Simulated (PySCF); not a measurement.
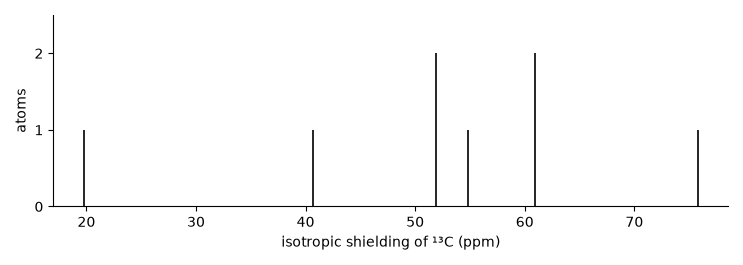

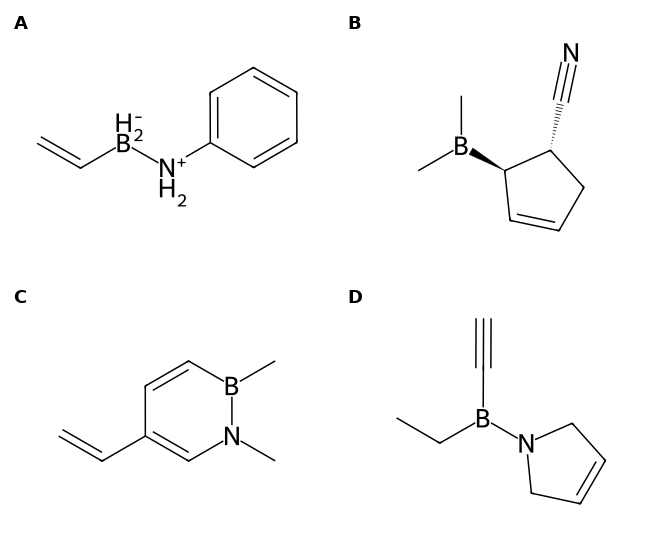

The sticks are computed shieldings of one of the molecules, for one fixed geometry (GFN2-xTB) with near-equal lines merged to their mean. Low shielding means a high chemical shift. Method: GIAO PBE0/pcSseg-1 NMR shielding, non-relativistic, gas phase (PySCF 2.14.0).

Match the spectrum to a structure.

A, `C=C[BH2-][NH2+]c1ccccc1`. Its 8 C atoms give lines at 19.8, 40.7, 51.9 (2 atoms), 54.8, 61.0 (2 atoms), 75.8 ppm.

The geometry is semi-empirical. Around B such bond lengths and angles can be off by a tenth of an ångström or more and by several degrees, and values that hang on the shape move with them.

Cost: 4 timed runs behind this (PBE0/pcSseg-1 NMR shielding; inputs of 22 atoms) took 55 to 59 s of wall time each, on one thread of Arm Neoverse V1. The hosts were shared, so the times are rough.
